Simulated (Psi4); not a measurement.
**SiCNF2 (SMILES N#C[Si](F)F): UMP2/aug-cc-pVDZ**

What is the vertical ionisation energy of SiCNF2 at UMP2/aug-cc-pVDZ? The job is set up through a Python script.

Program for the calculation: Psi4 1.11.

10 further runs of the same task are left out: 8 that didn't finish, 2 set aside as unsound or not needed.

## 1. The structure to begin with

SiCNF2: 5 atoms, total charge 0, spin state doublet. As SMILES, `N#C[Si](F)F`. Geometry: relaxed at PBE0-D4/def2-TZVP.

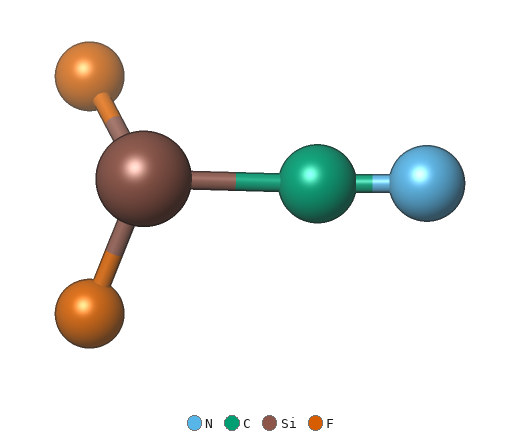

Viewed from a chosen angle; nitrogen blue, carbon teal, silicon brown, fluorine orange.

## 2. The energy at UMP2/aug-cc-pVDZ

cf2nsi.xyz reads:

```xyz
5
CF2NSi
N      1.426100    -1.103800     1.364300
C      0.743000    -0.566400     0.607500
Si    -0.192800     0.214100    -0.773500
F     -1.655600    -0.382400    -0.757500
F     -0.270900     1.764900    -0.482300
```

calc.py reads:

```python
import psi4

psi4.set_memory(2200000000)
psi4.set_num_threads(1)
psi4.core.set_output_file('run.log', False)

with open('cf2nsi.xyz') as f:
    atoms = ''.join(f.readlines()[2:])
molecule = psi4.geometry('0 2\n' + atoms + 'symmetry c1\nno_reorient\nno_com')

options = {'basis': 'aug-cc-pVDZ', 'reference': 'uhf', 'puream': True, 'e_convergence': 1e-09, 'd_convergence': 1e-08, 'scf_type': 'pk', 'num_frozen_docc': 9, 'mp2_type': 'conv', 'maxiter': 100}
psi4.set_options(options)

energy_value, wavefunction = psi4.energy('mp2', molecule=molecule, return_wfn=True)
print('E =', round(energy_value, 9))
```

Started as:

```console
python calc.py
```

run.log:

```text
=> Loading Basis Set <=

    Name: AUG-CC-PVDZ
    Role: ORBITAL
    Keyword: BASIS

         ---------------------------------------------------------
                                   SCF
                              UHF Reference
                        1 Threads,   2098 MiB Core
         ---------------------------------------------------------

  ==> Geometry <==

    Molecular point group: c1
    Full point group: C1

    Geometry (in Angstrom), charge = 0, multiplicity = 2:

       Center              X                  Y                   Z               Mass
    ------------   -----------------  -----------------  -----------------  -----------------
         N            1.426100000000    -1.103800000000     1.364300000000    14.003074004430
         C            0.743000000000    -0.566400000000     0.607500000000    12.000000000000
         SI          -0.192800000000     0.214100000000    -0.773500000000    27.976926534650
         F           -1.655600000000    -0.382400000000    -0.757500000000    18.998403162730
         F           -0.270900000000     1.764900000000    -0.482300000000    18.998403162730

  Running in c1 symmetry.

  Rotational constants: A =      0.23988  B =      0.09712  C =      0.07369 [cm^-1]
  Rotational constants: A =   7191.52325  B =   2911.58487  C =   2209.04126 [MHz]
  Nuclear repulsion =  200.026103011271260

  Charge       = 0
  Multiplicity = 2
  Electrons    = 45
  Nalpha       = 23
  Nbeta        = 22

  ==> Algorithm <==

  SCF Algorithm Type is PK.
  DIIS enabled.
  MOM disabled.
  Fractional occupation disabled.
  Guess Type is SAD.
  Energy threshold   = 1.00e-09
  Density threshold  = 1.00e-08
  Integral threshold = 1.00e-12

  ==> Primary Basis <==

  Basis Set: AUG-CC-PVDZ
    Blend: AUG-CC-PVDZ
    Number of shells: 47
    Number of basis functions: 119
    Number of Cartesian functions: 129
    Spherical Harmonics?: true
    Max angular momentum: 2

  ==> Integral Setup <==

  Using in-core PK algorithm.
   Calculation information:
      Number of atoms:                   5
      Number of AO shells:              47
      Number of primitives:            153
      Number of atomic orbitals:       129
      Number of basis functions:       119

      Integral cutoff                 1.00e-12
      Number of threads:                 1

  Performing in-core PK
  Using 50986740 doubles for integral storage.
  We computed 611574 shell quartets total.
  Whereas there are 636756 unique shell quartets.

  ==> DiskJK: Disk-Based J/K Matrices <==

    J tasked:                  Yes
    K tasked:                  Yes
    wK tasked:                  No
    Memory [MiB]:             1573
    Schwarz Cutoff:          1E-12

  Minimum eigenvalue in the overlap matrix is 3.5970546900E-04.
  Reciprocal condition number of the overlap matrix is 5.2835219105E-05.
    Using symmetric orthogonalization.

  ==> Pre-Iterations <==

  SCF Guess: Superposition of Atomic Densities via on-the-fly atomic UHF (no occupation information).

   -------------------------
    Irrep   Nso     Nmo
   -------------------------
     A        119     119
   -------------------------
    Total     119     119
   -------------------------

  ==> Iterations <==

                        Total Energy        Delta E     RMS |[F,P]|

   @UHF iter SAD:  -578.83688480041246   -5.78837e+02   0.00000e+00
   @UHF iter   1:  -580.07071180378546   -1.23383e+00   4.57568e-03 ADIIS/DIIS
   @UHF iter   2:  -580.16419972543974   -9.34879e-02   3.48369e-03 ADIIS/DIIS
   @UHF iter   3:  -580.23486424326268   -7.06645e-02   6.09880e-04 ADIIS/DIIS
   @UHF iter   4:  -580.23994309765203   -5.07885e-03   2.95225e-04 ADIIS/DIIS
   @UHF iter   5:  -580.24139862837683   -1.45553e-03   9.44151e-05 DIIS
   @UHF iter   6:  -580.24161989564141   -2.21267e-04   4.87645e-05 DIIS
   @UHF iter   7:  -580.24168522918205   -6.53335e-05   2.08311e-05 DIIS
   @UHF iter   8:  -580.24170308958901   -1.78604e-05   8.10567e-06 DIIS
   @UHF iter   9:  -580.24170624521707   -3.15563e-06   4.81799e-06 DIIS
   @UHF iter  10:  -580.24170747484811   -1.22963e-06   4.10113e-06 DIIS
   @UHF iter  11:  -580.24170900904539   -1.53420e-06   3.57679e-06 DIIS
   @UHF iter  12:  -580.24171068986527   -1.68082e-06   3.16821e-06 DIIS
   @UHF iter  13:  -580.24171304429296   -2.35443e-06   2.59474e-06 DIIS
   @UHF iter  14:  -580.24171512720227   -2.08291e-06   2.03161e-06 DIIS
   @UHF iter  15:  -580.24171621492167   -1.08772e-06   1.63716e-06 DIIS
   @UHF iter  16:  -580.24171698351518   -7.68594e-07   1.20431e-06 DIIS
   @UHF iter  17:  -580.24171740584779   -4.22333e-07   7.31349e-07 DIIS
   @UHF iter  18:  -580.24171752789914   -1.22051e-07   2.39213e-07 DIIS
   @UHF iter  19:  -580.24171753277085   -4.87171e-09   1.14753e-07 DIIS
   @UHF iter  20:  -580.24171753330938   -5.38535e-10   5.70492e-08 DIIS
   @UHF iter  21:  -580.24171753343182   -1.22441e-10   3.06204e-08 DIIS
   @UHF iter  22:  -580.24171753346286   -3.10365e-11   1.63051e-08 DIIS
   @UHF iter  23:  -580.24171753346934   -6.48015e-12   6.68970e-09 DIIS
  Energy and wave function converged.

  ==> Post-Iterations <==

   @Spin Contamination Metric:   9.230433513E-03
   @S^2 Expected:                7.500000000E-01
   @S^2 Observed:                7.592304335E-01
   @S   Expected:                5.000000000E-01
   @S   Observed:                5.000000000E-01

    Orbital Energies [Eh]
    ---------------------

    Alpha Occupied:

       1A    -68.954181     2A    -26.354143     3A    -26.354137
       4A    -15.630802     5A    -11.293299     6A     -6.289586
       7A     -4.399818     8A     -4.394021     9A     -4.393042
      10A     -1.663112    11A     -1.643919    12A     -1.260464
      13A     -0.874373    14A     -0.773176    15A     -0.768289
      16A     -0.740129    17A     -0.709413    18A     -0.696166
      19A     -0.688394    20A     -0.596184    21A     -0.522633
      22A     -0.511771    23A     -0.428221

    Alpha Virtual:

      24A      0.041762    25A      0.043048    26A      0.049836
      27A      0.055790    28A      0.091973    29A      0.092322
      30A      0.117062    31A      0.133316    32A      0.134206
      33A      0.177050    34A      0.179646    35A      0.206129
      36A      0.218030    37A      0.218091    38A      0.234941
      39A      0.251985    40A      0.252332    41A      0.262274
      42A      0.304734    43A      0.313644    44A      0.317602
      45A      0.331805    46A      0.332907    47A      0.352073
      48A      0.352237    49A      0.389923    50A      0.406337
      51A      0.427116    52A      0.449801    53A      0.489060
      54A      0.490160    55A      0.534100    56A      0.559290
      57A      0.565456    58A      0.575262    59A      0.678287
      60A      0.694674    61A      0.700745    62A      0.739173
      63A      0.751233    64A      0.772760    65A      0.775571
      66A      0.847795    67A      0.864138    68A      0.876144
      69A      0.959516    70A      0.989852    71A      1.024341
      72A      1.026857    73A      1.035070    74A      1.091538
      75A      1.125044    76A      1.266432    77A      1.349062
      78A      1.372125    79A      1.396470    80A      1.478368
      81A      1.510884    82A      1.519653    83A      1.537347
      84A      1.549170    85A      1.553495    86A      1.598054
      87A      1.644287    88A      1.647138    89A      1.657544
      90A      1.681591    91A      1.688176    92A      1.719483
      93A      1.800029    94A      1.814502    95A      1.933088
      96A      1.974675    97A      1.990917    98A      2.067482
      99A      2.220028   100A      2.228284   101A      2.449595
     102A      2.590293   103A      2.590797   104A      2.841370
     105A      2.861090   106A      3.046701   107A      3.133178
     108A      3.169142   109A      3.424875   110A      4.838340
     111A      4.849082   112A      4.851892   113A      4.895672
     114A      4.963434   115A      4.989446   116A      5.003222
     117A      5.009498   118A      5.048998   119A      5.049909

    Beta Occupied:

       1A    -68.947547     2A    -26.350647     3A    -26.350638
       4A    -15.626462     5A    -11.292714     6A     -6.278369
       7A     -4.389720     8A     -4.388735     9A     -4.379810
      10A     -1.653042    11A     -1.633931    12A     -1.250692
      13A     -0.850605    14A     -0.761915    15A     -0.754247
      16A     -0.718207    17A     -0.695021    18A     -0.688439
      19A     -0.685306    20A     -0.583295    21A     -0.507788
      22A     -0.504720

    Beta Virtual:

      23A     -0.007846    24A      0.048801    25A      0.050153
      26A      0.056310    27A      0.062703    28A      0.102277
      29A      0.107467    30A      0.129591    31A      0.133703
      32A      0.143630    33A      0.181269    34A      0.187386
      35A      0.213471    36A      0.233599    37A      0.236749
      38A      0.244904    39A      0.257982    40A      0.261663
      41A      0.268785    42A      0.312542    43A      0.320263
      44A      0.320526    45A      0.333746    46A      0.337752
      47A      0.355715    48A      0.357913    49A      0.393720
      50A      0.421744    51A      0.435211    52A      0.466447
      53A      0.493039    54A      0.497135    55A      0.540743
      56A      0.562930    57A      0.577997    58A      0.581802
      59A      0.697664    60A      0.716763    61A      0.729488
      62A      0.747398    63A      0.765380    64A      0.775272
      65A      0.790645    66A      0.853286    67A      0.869387
      68A      0.891794    69A      0.974113    70A      0.995446
      71A      1.029149    72A      1.036312    73A      1.040977
      74A      1.096897    75A      1.130043    76A      1.271934
      77A      1.349587    78A      1.378717    79A      1.401031
      80A      1.480454    81A      1.511881    82A      1.523547
      83A      1.540161    84A      1.553851    85A      1.559328
      86A      1.601755    87A      1.646787    88A      1.651514
      89A      1.664835    90A      1.680731    91A      1.688484
      92A      1.724546    93A      1.802619    94A      1.818786
      95A      1.939205    96A      1.979010    97A      2.000284
      98A      2.074133    99A      2.222782   100A      2.231190
     101A      2.452881   102A      2.599697   103A      2.600338
     104A      2.846276   105A      2.868492   106A      3.051410
     107A      3.139521   108A      3.176217   109A      3.428211
     110A      4.844368   111A      4.851640   112A      4.857555
     113A      4.899783   114A      4.971726   115A      4.993702
     116A      5.005758   117A      5.013883   118A      5.053634
     119A      5.055086

    Final Occupation by Irrep:
              A
    DOCC [    22 ]
    SOCC [     1 ]
    NA   [    23 ]
    NB   [    22 ]

  @UHF Final Energy:  -580.24171753346934

   => Energetics <=

    Nuclear Repulsion Energy =            200.0261030112712604
    One-Electron Energy =               -1201.3045193525335890
    Two-Electron Energy =                 421.0366988077929591
    Total Energy =                       -580.2417175334693411

  UHF NO Occupations:
  HONO-2 :   21  A 1.9995688
  HONO-1 :   22  A 1.9962827
  HONO-0 :   23  A 1.0000000
  LUNO+0 :   24  A 0.0037173
  LUNO+1 :   25  A 0.0004312
  LUNO+2 :   26  A 0.0001698
  LUNO+3 :   27  A 0.0001087

Computation Completed

Properties will be evaluated at   0.000000,   0.000000,   0.000000 [a0]

Properties computed using the SCF density matrix

 Multipole Moments:

 ------------------------------------------------------------------------------------
     Multipole            Electronic (a.u.)      Nuclear  (a.u.)        Total (a.u.)
 ------------------------------------------------------------------------------------

 L = 1.  Multiply by 2.5417464519 to convert [e a0] to [Debye]
 Dipole X            :         10.4062608          -10.5767971           -0.1705364
 Dipole Y            :         -7.9202768            8.1539793            0.2337025
 Dipole Z            :         15.6489485          -16.6146611           -0.9657126
 Magnitude           :                                                    1.0081172

 ------------------------------------------------------------------------------------

	total time  =         10 seconds =       0.17 minutes
 MINTS: Wrapper to libmints.

   Calculation information:
      Number of threads:                 1
      Number of atoms:                   5
      Number of AO shells:              47
      Number of SO shells:              47
      Number of primitives:            153
      Number of atomic orbitals:       129
      Number of basis functions:       119

      Number of irreps:                  1
      Integral cutoff                 1.00e-12
      Number of functions per irrep: [ 119 ]

 OEINTS: Overlap, kinetic, potential, dipole, and quadrupole integrals
         stored in file 35.

      Computing two-electron integrals...done
      Computed 24090021 non-zero two-electron integrals.
        Stored in file 33.

  Module OCC Options:
  ----------------------------------------------------------------------------
  ACTIVE                        => (empty)
  BASIS_RELATIVISTIC            => (empty)
  BENCH                         => (empty)
  CACHELEVEL                    => (empty)
  CCL_ENERGY                    => (empty)
  CC_MAXITER                    => (empty)
  CC_TYPE                       => (empty)
  CEPA_OS_SCALE                 => (empty)
  CEPA_SOS_SCALE                => (empty)
  CEPA_SS_SCALE                 => (empty)
  CEPA_TYPE                     => (empty)
  CI_TYPE                       => (empty)
  CUBEPROP_BASIS_FUNCTIONS      => (empty)
  CUBEPROP_FILEPATH             => (empty)
  CUBEPROP_ISOCONTOUR_THRESHOLD => (empty)
  CUBEPROP_ORBITALS             => (empty)
  CUBEPROP_TASKS                => (empty)
  CUBIC_BASIS_TOLERANCE         => (empty)
  CUBIC_BLOCK_MAX_POINTS        => (empty)
  CUBIC_GRID_OVERAGE            => (empty)
  CUBIC_GRID_SPACING            => (empty)
  CUTOFF                        => (empty)
  DDX                           => (empty)
  DEBUG                         => (empty)
  DERTYPE                       => (empty)
  DF_BASIS_CC                   => (empty)
  DIE_IF_NOT_CONVERGED          => (empty)
  DIIS_MAX_VECS                 => (empty)
  DIIS_MIN_VECS                 => (empty)
  DKH_ORDER                     => (empty)
  DOCC                          => (empty)
  DO_DIIS                       => (empty)
  DO_LEVEL_SHIFT                => (empty)
  DO_SCS                        => (empty)
  DO_SOS                        => (empty)
  E3_SCALE                      => (empty)
  EA_POLES                      => (empty)
  EKT_EA                        => (empty)
  EKT_IP                        => (empty)
  EP_EA_POLES                   => (empty)
  EP_IP_POLES                   => (empty)
  EP_MAXITER                    => (empty)
  EXTERNAL_POTENTIAL_SYMMETRY   => (empty)
  E_CONVERGENCE                 => 1e-09           !
  FREEZE_CORE                   => (empty)
  FREEZE_CORE_POLICY            => (empty)
  FROZEN_DOCC                   => (empty)
  FROZEN_UOCC                   => (empty)
  INTEGRAL_PACKAGE              => (empty)
  IP_POLES                      => (empty)
  LEVEL_SHIFT                   => (empty)
  LITERAL_CFOUR                 => (empty)
  LS_THC_BASIS_TOLERANCE        => (empty)
  LS_THC_DF                     => (empty)
  LS_THC_PRUNING_SCHEME         => (empty)
  LS_THC_RADIAL_POINTS          => (empty)
  LS_THC_SPHERICAL_POINTS       => (empty)
  LS_THC_S_EPSILON              => (empty)
  LS_THC_WEIGHTS_TOLERANCE      => (empty)
  MAT_NUM_COLUMN_PRINT          => (empty)
  MAX_MOGRAD_CONVERGENCE        => (empty)
  MAX_RADIAL_MOMENT             => (empty)
  MBIS_D_CONVERGENCE            => (empty)
  MBIS_MAXITER                  => (empty)
  MBIS_PRUNING_SCHEME           => (empty)
  MBIS_RADIAL_POINTS            => (empty)
  MBIS_SPHERICAL_POINTS         => (empty)
  MOGRAD_DAMPING                => (empty)
  MOLDEN_WITH_VIRTUAL           => (empty)
  MO_MAXITER                    => (empty)
  MO_READ                       => (empty)
  MO_STEP_MAX                   => (empty)
  MO_WRITE                      => (empty)
  MP2_OS_SCALE                  => (empty)
  MP2_SOS_SCALE                 => (empty)
  MP2_SOS_SCALE2                => (empty)
  MP2_SS_SCALE                  => (empty)
  MP2_TYPE                      => CONV            !
  MP_TYPE                       => (empty)
  NAT_ORBS                      => (empty)
  NUM_FROZEN_DOCC               => 9               !
  NUM_FROZEN_UOCC               => (empty)
  NUM_GPUS                      => (empty)
  OCC_ORBS_PRINT                => (empty)
  OEPROP                        => (empty)
  OPT_METHOD                    => (empty)
  ORBITAL_OPTIMIZER_PACKAGE     => (empty)
  ORB_OPT                       => FALSE           !
  ORB_RESP_SOLVER               => (empty)
  ORTH_TYPE                     => (empty)
  OS_SCALE                      => (empty)
  PARENT_SYMMETRY               => (empty)
  PCG_BETA_TYPE                 => (empty)
  PCG_CONVERGENCE               => (empty)
  PCG_MAXITER                   => (empty)
  PCM                           => (empty)
  PE                            => (empty)
  PRINT                         => (empty)
  PRINT_NOONS                   => (empty)
  PROPERTIES                    => (empty)
  PROPERTIES_ORIGIN             => (empty)
  PUREAM                        => TRUE            !
  QC_MODULE                     => (empty)
  RAS1                          => (empty)
  RAS2                          => (empty)
  RAS3                          => (empty)
  RAS4                          => (empty)
  RELATIVISTIC                  => (empty)
  RELAXED                       => (empty)
  REMP_A                        => (empty)
  RESTRICTED_DOCC               => (empty)
  RESTRICTED_UOCC               => (empty)
  RMS_MOGRAD_CONVERGENCE        => (empty)
  R_CONVERGENCE                 => (empty)
  SCF_TYPE                      => PK              !
  SCREENING                     => (empty)
  SCS_TYPE                      => (empty)
  SOCC                          => (empty)
  SOS_TYPE                      => (empty)
  SPIN_SCALE_TYPE               => NONE            !
  SS_SCALE                      => (empty)
  SYMMETRIZE                    => (empty)
  TPDM_ABCD_TYPE                => (empty)
  WFN                           => (empty)
  WFN_TYPE                      => OMP2            !
  WRITER_FILE_LABEL             => (empty)
  ZORA_BASIS_TOLERANCE          => (empty)
  ZORA_NR_DEBUG                 => (empty)
  ZORA_PRUNING_SCHEME           => (empty)
  ZORA_RADIAL_POINTS            => (empty)
  ZORA_SPHERICAL_POINTS         => (empty)

 ==============================================================================
 ==============================================================================
 ==============================================================================

                             MP2

 ==============================================================================
 ==============================================================================
 ==============================================================================

	MO spaces per irreps...

	IRREP   FC   AOCC  BOCC  AVIR    BVIR  FV
	==========================================
	   A     9    14    13    96     97     0
	==========================================

	Computing MP2 energy using SCF MOs (Canonical MP2)...
	==============================================================================
	Nuclear Repulsion Energy (a.u.)    :   200.02610301127126
	SCF Energy (a.u.)                  :  -580.24171753346934
	REF Energy (a.u.)                  :  -580.24171753346934
	Alpha-Alpha Contribution (a.u.)    :    -0.10619513589523
	Alpha-Beta Contribution (a.u.)     :    -0.55413572533052
	Beta-Beta Contribution (a.u.)      :    -0.10343985160236
	Scaled_SS Correlation Energy (a.u.):    -0.06987832916586
	Scaled_OS Correlation Energy (a.u.):    -0.66496287039663
	SCS-MP2 Total Energy (a.u.)        :  -580.97655873303177
	SOS-MP2 Total Energy (a.u.)        :  -580.90668040386595
	SCSN-MP2 Total Energy (a.u.)       :  -580.61067511146507
	SCS-MP2-VDW Total Energy (a.u.)    :  -581.05582875564119
	SOS-PI-MP2 Total Energy (a.u.)     :  -581.01750754893203
	MP2 Correlation Energy (a.u.)      :    -0.76377071282811
	MP2 Total Energy (a.u.)            :  -581.00548824629743
	==============================================================================

	total time  =          7 seconds =       0.12 minutes
```

Standard output:

```text
E = -581.005488246
```

It took 24 s on 1 thread of AMD EPYC 7R43 (Zen 3), shared host; peak memory 1 GiB.

(Part 1 of 2 ends here.)
